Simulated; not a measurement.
# Run report: CH₇BN₂O, molecular dynamics (part 1 of 4)

System: CH₇BN₂O.
Method: RKS PBE/def2-SVP.

It belongs to a series of runs on one base structure; here: dynamics from the start. Figures and captions count atoms from 1; the log counts them from 0 in places.

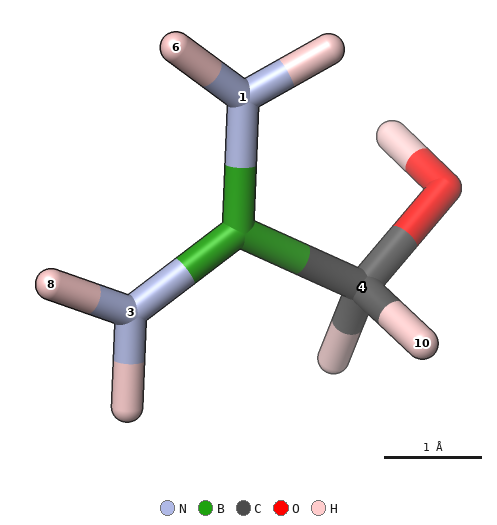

*The input geometry (stick view, seen at a tilt; atoms are numbered from 1 in the order of the input).*

Bond lengths as drawn: B–C 1.61 Å, B–N 1.42 Å, C–H 1.11 to 1.12 Å, C–O 1.44 Å, H–N 1.02 Å and H–O 0.97 Å.

Input file
```yaml
crystal:
  periodic: [false, false, false]
  atoms:
    - { symbol: "N", position_ang: [-0.899698, 0.94357, 0.746526] }
    - { symbol: B, position_ang: [-0.015892, -0.117786, 0.413345] }
    - { symbol: "N", position_ang: [0.264956, -1.212481, 1.277603] }
    - { symbol: C, position_ang: [0.667686, -0.028471, -1.037842] }
    - { symbol: O, position_ang: [0.039095, 0.922237, -1.911614] }
    - { symbol: H, position_ang: [-1.374859, 1.073403, 1.637721] }
    - { symbol: H, position_ang: [-0.948684, 1.742289, 0.112441] }
    - { symbol: H, position_ang: [-0.096962, -1.308584, 2.225352] }
    - { symbol: H, position_ang: [0.863148, -1.987111, 0.998233] }
    - { symbol: H, position_ang: [1.720702, 0.315985, -0.923399] }
    - { symbol: H, position_ang: [0.748552, -1.038299, -1.518411] }
    - { symbol: H, position_ang: [-0.891045, 0.640049, -1.985955] }
basis:
  gaussian: { orbitals: def2-SVP }
hamiltonian:
  xc: pbe
md:
  timestep: 0.25
  n_steps: 100
  ensemble: nvt_nose_hoover
  temperature: 300.0
  initial_velocities: maxwell_boltzmann
  seed: 104208
  nose_hoover: { tau: 100.0, chain_length: 1 }
scf:
  lower_state_search: "off"
```

Machine: 2 threads of Arm Neoverse N1, 16 GiB of memory available, shared host.

Run as:
```bash
dft run input.yaml --threads 2 --pin off --max-ram 3072MiB --backend cpu --events-out ev --progress --plain --runs-dir out
```

Log
```
Engine: dft, aarch64-unknown-linux-gnu
Functional definition: PBE
  parameter kappa = 0.804
  parameter beta = 0.06672455060314922
  exchange = pbe_x(kappa = kappa, mu = beta*pi^2/3)
  correlation = pbe_c(beta = beta)
these checks for a lower state are left out or cut short: stability, starts, cluster_reference, orbital_swaps, neighbouring_geometries, increment
1205 factors; their error is unknown
mean field evaluation 1: about -6827.2239 eV, gradient 8.8e1 eV
mean field evaluation 2: about -6800.9253 eV, gradient 1.4e2 eV
mean field evaluation 4: about -6842.9150 eV, gradient 9.5e0 eV
mean field evaluation 8: about -6843.1027 eV, gradient 1.5e-1 eV
mean field evaluation 16: about -6843.0520 eV, gradient 9.9e-4 eV
mean field -6843.05195939 eV, -251.4775211203 hartree, gradient 3.5e-6 eV, S^2 0.000000; 0 other end points of the search recorded, 0 dependent functions left out
the calculation of the forces begins
reference -6843.05199546 eV, -251.4775224458 hartree; 20, 20 occupied and 85, 85 virtual orbitals, 1205 factors
md step     0: t =     0.00 fs  T =   300.0 K  F+E_penalty+E_count = -6843.05195939 eV  E_kin = 0.387780 eV  conserved = -6842.66417939 eV  (18 SCF iters)
these checks for a lower state are left out or cut short: stability, starts, cluster_reference, orbital_swaps, neighbouring_geometries, increment
1205 factors; their error is unknown
mean field -6843.04955449 eV, -251.4774327420 hartree, gradient 1.7e-6 eV, S^2 0.000000; 0 other end points of the search recorded, 0 dependent functions left out
the calculation of the forces begins
reference -6843.04959055 eV, -251.4774340670 hartree; 20, 20 occupied and 85, 85 virtual orbitals, 1205 factors
md step     1: t =     0.25 fs  T =   298.1 K  F+E_penalty+E_count = -6843.04955449 eV  E_kin = 0.385386 eV  conserved = -6842.66416859 eV  (21 SCF iters)
[... from here on the SCF iterations and repeated set-up lines of each step are left out, up to the last step ...]
md step     2: t =     0.50 fs  T =   292.9 K  F+E_penalty+E_count = -6843.04268357 eV  E_kin = 0.378546 eV  conserved = -6842.66413803 eV  (21 SCF iters)
md step     3: t =     0.75 fs  T =   284.5 K  F+E_penalty+E_count = -6843.03182933 eV  E_kin = 0.367739 eV  conserved = -6842.66409048 eV  (21 SCF iters)
md step     4: t =     1.00 fs  T =   273.6 K  F+E_penalty+E_count = -6843.01774467 eV  E_kin = 0.353715 eV  conserved = -6842.66403022 eV  (21 SCF iters)
md step     5: t =     1.25 fs  T =   261.0 K  F+E_penalty+E_count = -6843.00138166 eV  E_kin = 0.337420 eV  conserved = -6842.66396328 eV  (21 SCF iters)
md step     6: t =     1.50 fs  T =   247.5 K  F+E_penalty+E_count = -6842.98379645 eV  E_kin = 0.319902 eV  conserved = -6842.66389665 eV  (21 SCF iters)
md step     7: t =     1.75 fs  T =   233.8 K  F+E_penalty+E_count = -6842.96604116 eV  E_kin = 0.302209 eV  conserved = -6842.66383708 eV  (21 SCF iters)
md step     8: t =     2.00 fs  T =   220.7 K  F+E_penalty+E_count = -6842.94905706 eV  E_kin = 0.285274 eV  conserved = -6842.66379037 eV  (21 SCF iters)
md step     9: t =     2.25 fs  T =   208.8 K  F+E_penalty+E_count = -6842.93358291 eV  E_kin = 0.269833 eV  conserved = -6842.66376064 eV  (21 SCF iters)
md step    10: t =     2.50 fs  T =   198.3 K  F+E_penalty+E_count = -6842.92009085 eV  E_kin = 0.256356 eV  conserved = -6842.66374967 eV  (21 SCF iters)
md step    11: t =     2.75 fs  T =   189.6 K  F+E_penalty+E_count = -6842.90875851 eV  E_kin = 0.245021 eV  conserved = -6842.66375662 eV  (21 SCF iters)
md step    12: t =     3.00 fs  T =   182.4 K  F+E_penalty+E_count = -6842.89948052 eV  E_kin = 0.235727 eV  conserved = -6842.66377855 eV  (21 SCF iters)
md step    13: t =     3.25 fs  T =   176.5 K  F+E_penalty+E_count = -6842.89191466 eV  E_kin = 0.228136 eV  conserved = -6842.66381080 eV  (21 SCF iters)
md step    14: t =     3.50 fs  T =   171.6 K  F+E_penalty+E_count = -6842.88555448 eV  E_kin = 0.221747 eV  conserved = -6842.66384781 eV  (21 SCF iters)
md step    15: t =     3.75 fs  T =   167.1 K  F+E_penalty+E_count = -6842.87981619 eV  E_kin = 0.215981 eV  conserved = -6842.66388393 eV  (21 SCF iters)
md step    16: t =     4.00 fs  T =   162.7 K  F+E_penalty+E_count = -6842.87412693 eV  E_kin = 0.210271 eV  conserved = -6842.66391422 eV  (21 SCF iters)
md step    17: t =     4.25 fs  T =   157.9 K  F+E_penalty+E_count = -6842.86800274 eV  E_kin = 0.204138 eV  conserved = -6842.66393443 eV  (20 SCF iters)
md step    18: t =     4.50 fs  T =   152.6 K  F+E_penalty+E_count = -6842.86111084 eV  E_kin = 0.197248 eV  conserved = -6842.66394317 eV  (20 SCF iters)
md step    19: t =     4.75 fs  T =   146.6 K  F+E_penalty+E_count = -6842.85330477 eV  E_kin = 0.189459 eV  conserved = -6842.66393915 eV  (20 SCF iters)
md step    20: t =     5.00 fs  T =   139.9 K  F+E_penalty+E_count = -6842.84464001 eV  E_kin = 0.180823 eV  conserved = -6842.66392284 eV  (20 SCF iters)
md step    21: t =     5.25 fs  T =   132.7 K  F+E_penalty+E_count = -6842.83536558 eV  E_kin = 0.171589 eV  conserved = -6842.66389632 eV  (20 SCF iters)
md step    22: t =     5.50 fs  T =   125.5 K  F+E_penalty+E_count = -6842.82589525 eV  E_kin = 0.162166 eV  conserved = -6842.66386219 eV  (20 SCF iters)
md step    23: t =     5.75 fs  T =   118.4 K  F+E_penalty+E_count = -6842.81676494 eV  E_kin = 0.153088 eV  conserved = -6842.66382398 eV  (21 SCF iters)
md step    24: t =     6.00 fs  T =   112.1 K  F+E_penalty+E_count = -6842.80857815 eV  E_kin = 0.144955 eV  conserved = -6842.66378520 eV  (21 SCF iters)
md step    25: t =     6.25 fs  T =   107.1 K  F+E_penalty+E_count = -6842.80194702 eV  E_kin = 0.138374 eV  conserved = -6842.66374975 eV  (21 SCF iters)
md step    26: t =     6.50 fs  T =   103.6 K  F+E_penalty+E_count = -6842.79743155 eV  E_kin = 0.133903 eV  conserved = -6842.66372115 eV  (21 SCF iters)
md step    27: t =     6.75 fs  T =   102.1 K  F+E_penalty+E_count = -6842.79548383 eV  E_kin = 0.131991 eV  conserved = -6842.66370224 eV  (21 SCF iters)
md step    28: t =     7.00 fs  T =   102.8 K  F+E_penalty+E_count = -6842.79640197 eV  E_kin = 0.132933 eV  conserved = -6842.66369509 eV  (21 SCF iters)
md step    29: t =     7.25 fs  T =   105.9 K  F+E_penalty+E_count = -6842.80029775 eV  E_kin = 0.136842 eV  conserved = -6842.66370063 eV  (21 SCF iters)
md step    30: t =     7.50 fs  T =   111.1 K  F+E_penalty+E_count = -6842.80708188 eV  E_kin = 0.143629 eV  conserved = -6842.66371862 eV  (21 SCF iters)
md step    31: t =     7.75 fs  T =   118.4 K  F+E_penalty+E_count = -6842.81646826 eV  E_kin = 0.153009 eV  conserved = -6842.66374759 eV  (21 SCF iters)
md step    32: t =     8.00 fs  T =   127.3 K  F+E_penalty+E_count = -6842.82799757 eV  E_kin = 0.164527 eV  conserved = -6842.66378499 eV  (21 SCF iters)
md step    33: t =     8.25 fs  T =   137.4 K  F+E_penalty+E_count = -6842.84107778 eV  E_kin = 0.177594 eV  conserved = -6842.66382748 eV  (21 SCF iters)
md step    34: t =     8.50 fs  T =   148.2 K  F+E_penalty+E_count = -6842.85503751 eV  E_kin = 0.191542 eV  conserved = -6842.66387120 eV  (21 SCF iters)
md step    35: t =     8.75 fs  T =   159.1 K  F+E_penalty+E_count = -6842.86918696 eV  E_kin = 0.205687 eV  conserved = -6842.66391235 eV  (21 SCF iters)
md step    36: t =     9.00 fs  T =   169.7 K  F+E_penalty+E_count = -6842.88287906 eV  E_kin = 0.219384 eV  conserved = -6842.66394738 eV  (21 SCF iters)
md step    37: t =     9.25 fs  T =   179.6 K  F+E_penalty+E_count = -6842.89556490 eV  E_kin = 0.232087 eV  conserved = -6842.66397357 eV  (21 SCF iters)
md step    38: t =     9.50 fs  T =   188.3 K  F+E_penalty+E_count = -6842.90683609 eV  E_kin = 0.243390 eV  conserved = -6842.66398938 eV  (21 SCF iters)
md step    39: t =     9.75 fs  T =   195.8 K  F+E_penalty+E_count = -6842.91644900 eV  E_kin = 0.253048 eV  conserved = -6842.66399473 eV  (21 SCF iters)
md step    40: t =    10.00 fs  T =   201.9 K  F+E_penalty+E_count = -6842.92432699 eV  E_kin = 0.260983 eV  conserved = -6842.66399071 eV  (21 SCF iters)
md step    41: t =    10.25 fs  T =   206.8 K  F+E_penalty+E_count = -6842.93054110 eV  E_kin = 0.267265 eV  conserved = -6842.66397964 eV  (21 SCF iters)
md step    42: t =    10.50 fs  T =   210.5 K  F+E_penalty+E_count = -6842.93527137 eV  E_kin = 0.272068 eV  conserved = -6842.66396510 eV  (21 SCF iters)
md step    43: t =    10.75 fs  T =   213.2 K  F+E_penalty+E_count = -6842.93875388 eV  E_kin = 0.275625 eV  conserved = -6842.66395060 eV  (21 SCF iters)
md step    44: t =    11.00 fs  T =   215.2 K  F+E_penalty+E_count = -6842.94122445 eV  E_kin = 0.278168 eV  conserved = -6842.66393947 eV  (21 SCF iters)
md step    45: t =    11.25 fs  T =   216.5 K  F+E_penalty+E_count = -6842.94286691 eV  E_kin = 0.279879 eV  conserved = -6842.66393391 eV  (21 SCF iters)
md step    46: t =    11.50 fs  T =   217.3 K  F+E_penalty+E_count = -6842.94377680 eV  E_kin = 0.280853 eV  conserved = -6842.66393493 eV  (21 SCF iters)
md step    47: t =    11.75 fs  T =   217.5 K  F+E_penalty+E_count = -6842.94394535 eV  E_kin = 0.281080 eV  conserved = -6842.66394202 eV  (21 SCF iters)
md step    48: t =    12.00 fs  T =   217.0 K  F+E_penalty+E_count = -6842.94326690 eV  E_kin = 0.280457 eV  conserved = -6842.66395338 eV  (21 SCF iters)
md step    49: t =    12.25 fs  T =   215.7 K  F+E_penalty+E_count = -6842.94156651 eV  E_kin = 0.278811 eV  conserved = -6842.66396631 eV  (21 SCF iters)
md step    50: t =    12.50 fs  T =   213.5 K  F+E_penalty+E_count = -6842.93864152 eV  E_kin = 0.275942 eV  conserved = -6842.66397796 eV  (21 SCF iters)
md step    51: t =    12.75 fs  T =   210.2 K  F+E_penalty+E_count = -6842.93430729 eV  E_kin = 0.271668 eV  conserved = -6842.66398547 eV  (21 SCF iters)
md step    52: t =    13.00 fs  T =   205.7 K  F+E_penalty+E_count = -6842.92843986 eV  E_kin = 0.265866 eV  conserved = -6842.66398704 eV  (21 SCF iters)
md step    53: t =    13.25 fs  T =   200.0 K  F+E_penalty+E_count = -6842.92100676 eV  E_kin = 0.258505 eV  conserved = -6842.66398205 eV  (21 SCF iters)
md step    54: t =    13.50 fs  T =   193.1 K  F+E_penalty+E_count = -6842.91208154 eV  E_kin = 0.249658 eV  conserved = -6842.66396999 eV  (21 SCF iters)
md step    55: t =    13.75 fs  T =   185.3 K  F+E_penalty+E_count = -6842.90184573 eV  E_kin = 0.239505 eV  conserved = -6842.66395203 eV  (21 SCF iters)
md step    56: t =    14.00 fs  T =   176.6 K  F+E_penalty+E_count = -6842.89057456 eV  E_kin = 0.228319 eV  conserved = -6842.66392972 eV  (21 SCF iters)
md step    57: t =    14.25 fs  T =   167.4 K  F+E_penalty+E_count = -6842.87861458 eV  E_kin = 0.216444 eV  conserved = -6842.66390487 eV  (21 SCF iters)
md step    58: t =    14.50 fs  T =   158.0 K  F+E_penalty+E_count = -6842.86635597 eV  E_kin = 0.204270 eV  conserved = -6842.66387925 eV  (21 SCF iters)
md step    59: t =    14.75 fs  T =   148.7 K  F+E_penalty+E_count = -6842.85420364 eV  E_kin = 0.192199 eV  conserved = -6842.66385462 eV  (21 SCF iters)
md step    60: t =    15.00 fs  T =   139.7 K  F+E_penalty+E_count = -6842.84254894 eV  E_kin = 0.180621 eV  conserved = -6842.66383253 eV  (21 SCF iters)
md step    61: t =    15.25 fs  T =   131.4 K  F+E_penalty+E_count = -6842.83174364 eV  E_kin = 0.169886 eV  conserved = -6842.66381440 eV  (21 SCF iters)
md step    62: t =    15.50 fs  T =   124.0 K  F+E_penalty+E_count = -6842.82207638 eV  E_kin = 0.160282 eV  conserved = -6842.66380147 eV  (21 SCF iters)
md step    63: t =    15.75 fs  T =   117.6 K  F+E_penalty+E_count = -6842.81375211 eV  E_kin = 0.152013 eV  conserved = -6842.66379477 eV  (21 SCF iters)
md step    64: t =    16.00 fs  T =   112.3 K  F+E_penalty+E_count = -6842.80687540 eV  E_kin = 0.145184 eV  conserved = -6842.66379499 eV  (22 SCF iters)
md step    65: t =    16.25 fs  T =   108.1 K  F+E_penalty+E_count = -6842.80143961 eV  E_kin = 0.139788 eV  conserved = -6842.66380232 eV  (22 SCF iters)
md step    66: t =    16.50 fs  T =   105.0 K  F+E_penalty+E_count = -6842.79732416 eV  E_kin = 0.135704 eV  conserved = -6842.66381632 eV  (21 SCF iters)
md step    67: t =    16.75 fs  T =   102.7 K  F+E_penalty+E_count = -6842.79430255 eV  E_kin = 0.132710 eV  conserved = -6842.66383576 eV  (21 SCF iters)
md step    68: t =    17.00 fs  T =   101.0 K  F+E_penalty+E_count = -6842.79206288 eV  E_kin = 0.130493 eV  conserved = -6842.66385860 eV  (21 SCF iters)
md step    69: t =    17.25 fs  T =    99.6 K  F+E_penalty+E_count = -6842.79024110 eV  E_kin = 0.128695 eV  conserved = -6842.66388210 eV  (21 SCF iters)
md step    70: t =    17.50 fs  T =    98.2 K  F+E_penalty+E_count = -6842.78846500 eV  E_kin = 0.126945 eV  conserved = -6842.66390305 eV  (21 SCF iters)
md step    71: t =    17.75 fs  T =    96.6 K  F+E_penalty+E_count = -6842.78640507 eV  E_kin = 0.124917 eV  conserved = -6842.66391833 eV  (21 SCF iters)
md step    72: t =    18.00 fs  T =    94.7 K  F+E_penalty+E_count = -6842.78382530 eV  E_kin = 0.122379 eV  conserved = -6842.66392488 eV  (21 SCF iters)
md step    73: t =    18.25 fs  T =    92.2 K  F+E_penalty+E_count = -6842.78062816 eV  E_kin = 0.119233 eV  conserved = -6842.66392087 eV  (21 SCF iters)
md step    74: t =    18.50 fs  T =    89.4 K  F+E_penalty+E_count = -6842.77688429 eV  E_kin = 0.115552 eV  conserved = -6842.66390566 eV  (21 SCF iters)
md step    75: t =    18.75 fs  T =    86.3 K  F+E_penalty+E_count = -6842.77284183 eV  E_kin = 0.111582 eV  conserved = -6842.66388005 eV  (21 SCF iters)
md step    76: t =    19.00 fs  T =    83.3 K  F+E_penalty+E_count = -6842.76891123 eV  E_kin = 0.107731 eV  conserved = -6842.66384673 eV  (21 SCF iters)
md step    77: t =    19.25 fs  T =    80.9 K  F+E_penalty+E_count = -6842.76562398 eV  E_kin = 0.104526 eV  conserved = -6842.66380976 eV  (21 SCF iters)
md step    78: t =    19.50 fs  T =    79.3 K  F+E_penalty+E_count = -6842.76356911 eV  E_kin = 0.102553 eV  conserved = -6842.66377393 eV  (21 SCF iters)
md step    79: t =    19.75 fs  T =    79.2 K  F+E_penalty+E_count = -6842.76331559 eV  E_kin = 0.102374 eV  conserved = -6842.66374452 eV  (21 SCF iters)
md step    80: t =    20.00 fs  T =    80.8 K  F+E_penalty+E_count = -6842.76532987 eV  E_kin = 0.104454 eV  conserved = -6842.66372624 eV  (21 SCF iters)
md step    81: t =    20.25 fs  T =    84.4 K  F+E_penalty+E_count = -6842.76990197 eV  E_kin = 0.109080 eV  conserved = -6842.66372254 eV  (21 SCF iters)
md step    82: t =    20.50 fs  T =    90.0 K  F+E_penalty+E_count = -6842.77709149 eV  E_kin = 0.116310 eV  conserved = -6842.66373495 eV  (21 SCF iters)
md step    83: t =    20.75 fs  T =    97.4 K  F+E_penalty+E_count = -6842.78670263 eV  E_kin = 0.125952 eV  conserved = -6842.66376298 eV  (21 SCF iters)
md step    84: t =    21.00 fs  T =   106.4 K  F+E_penalty+E_count = -6842.79829227 eV  E_kin = 0.137566 eV  conserved = -6842.66380410 eV  (21 SCF iters)
md step    85: t =    21.25 fs  T =   116.4 K  F+E_penalty+E_count = -6842.81120969 eV  E_kin = 0.150505 eV  conserved = -6842.66385410 eV  (21 SCF iters)
md step    86: t =    21.50 fs  T =   126.9 K  F+E_penalty+E_count = -6842.82466214 eV  E_kin = 0.163984 eV  conserved = -6842.66390780 eV  (21 SCF iters)
md step    87: t =    21.75 fs  T =   137.1 K  F+E_penalty+E_count = -6842.83779574 eV  E_kin = 0.177153 eV  conserved = -6842.66395985 eV  (21 SCF iters)
md step    88: t =    22.00 fs  T =   146.4 K  F+E_penalty+E_count = -6842.84978073 eV  E_kin = 0.189189 eV  conserved = -6842.66400524 eV  (21 SCF iters)
md step    89: t =    22.25 fs  T =   154.2 K  F+E_penalty+E_count = -6842.85989039 eV  E_kin = 0.199366 eV  conserved = -6842.66404000 eV  (21 SCF iters)
md step    90: t =    22.50 fs  T =   160.2 K  F+E_penalty+E_count = -6842.86756523 eV  E_kin = 0.207129 eV  conserved = -6842.66406136 eV  (21 SCF iters)
md step    91: t =    22.75 fs  T =   164.1 K  F+E_penalty+E_count = -6842.87245715 eV  E_kin = 0.212127 eV  conserved = -6842.66406804 eV  (21 SCF iters)
md step    92: t =    23.00 fs  T =   165.7 K  F+E_penalty+E_count = -6842.87445123 eV  E_kin = 0.214246 eV  conserved = -6842.66406007 eV  (21 SCF iters)
md step    93: t =    23.25 fs  T =   165.2 K  F+E_penalty+E_count = -6842.87366561 eV  E_kin = 0.213599 eV  conserved = -6842.66403873 eV  (21 SCF iters)
md step    94: t =    23.50 fs  T =   162.9 K  F+E_penalty+E_count = -6842.87043153 eV  E_kin = 0.210516 eV  conserved = -6842.66400654 eV  (21 SCF iters)
md step    95: t =    23.75 fs  T =   159.0 K  F+E_penalty+E_count = -6842.86525594 eV  E_kin = 0.205498 eV  conserved = -6842.66396645 eV  (21 SCF iters)
md step    96: t =    24.00 fs  T =   154.1 K  F+E_penalty+E_count = -6842.85877223 eV  E_kin = 0.199173 eV  conserved = -6842.66392220 eV  (21 SCF iters)
md step    97: t =    24.25 fs  T =   148.7 K  F+E_penalty+E_count = -6842.85168122 eV  E_kin = 0.192239 eV  conserved = -6842.66387775 eV  (21 SCF iters)
md step    98: t =    24.50 fs  T =   143.4 K  F+E_penalty+E_count = -6842.84468815 eV  E_kin = 0.185397 eV  conserved = -6842.66383703 eV  (21 SCF iters)
md step    99: t =    24.75 fs  T =   138.7 K  F+E_penalty+E_count = -6842.83843987 eV  E_kin = 0.179289 eV  conserved = -6842.66380355 eV  (21 SCF iters)
these checks for a lower state are left out or cut short: stability, starts, cluster_reference, orbital_swaps, neighbouring_geometries, increment
1205 factors; their error is unknown
mean field -6842.83346785 eV, -251.4694917044 hartree, gradient 1.9e-6 eV, S^2 0.000000; 0 other end points of the search recorded, 0 dependent functions left out
the calculation of the forces begins
reference -6842.83350399 eV, -251.4694930324 hartree; 20, 20 occupied and 85, 85 virtual orbitals, 1205 factors
md step   100: t =    25.00 fs  T =   135.0 K  F+E_penalty+E_count = -6842.83346785 eV  E_kin = 0.174445 eV  conserved = -6842.66378055 eV  (21 SCF iters)
```

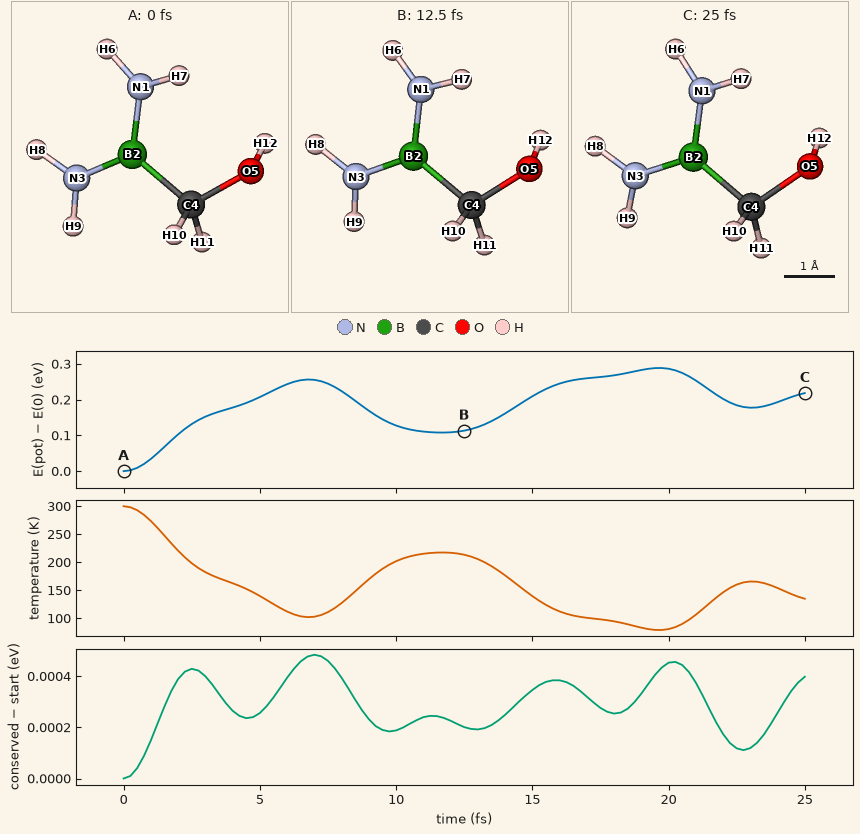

*Frames of the molecular dynamics (ball-and-stick, seen at a tilt) above the curves, on which the letters mark them.*

The trajectory kept here has 101 frames over 25 fs. The temperature starts at 300 K, ranges from 79 to 300 K and averages 132 K over the second half. The potential energy ends 0.218 eV above its first value. The conserved quantity stays within 0.00048 eV. After an unweighted best fit of the last frame on the first, the root-mean-square displacement is 0.15 Å, and H9 has moved furthest (0.30 Å).

Run time: the PBE/def2-SVP dynamics run behind this (12 atoms in its input) took 3.1 min on 2 threads of Arm Neoverse N1. The machine was shared, so the time is rough. The program was a development build.
